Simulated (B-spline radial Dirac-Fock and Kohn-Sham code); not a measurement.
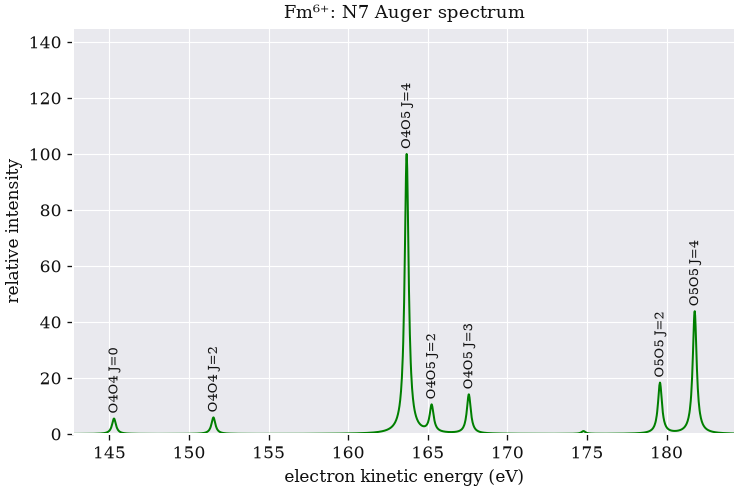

The Auger multiplet of an N7 hole with both final holes in O45, lines labelled by the leading pair of holes and J, broadened by 0.30 eV full width. Kinetic energies count from the vacuum level; very weak lines are left out. Lines are named by their largest jj component, which in light atoms can differ from the customary names. The figure is for Fm⁶⁺, configuration [Rn] 5f8. Method: Dirac–Fock ΔSCF energies in intermediate coupling of the two holes, Coulomb rates, valence shells as spectators (computed with a B-spline radial code).

Which of the lines shown has the highest kinetic energy, and why?

N7-O5O5 J=4 at 181.8 eV: its two-hole final state is the least tightly bound of those shown, so the most energy is left to the electron.

How wide is the N7 level from this decay?

0.0193 eV from this multiplet.

Which line is strongest?

N7-O4O5 J=4 at 163.7 eV, 50 % of the multiplet.

The run behind this took 93 s of wall time on one thread of Arm Neoverse N1. The host was shared with other jobs, which can slow a run.
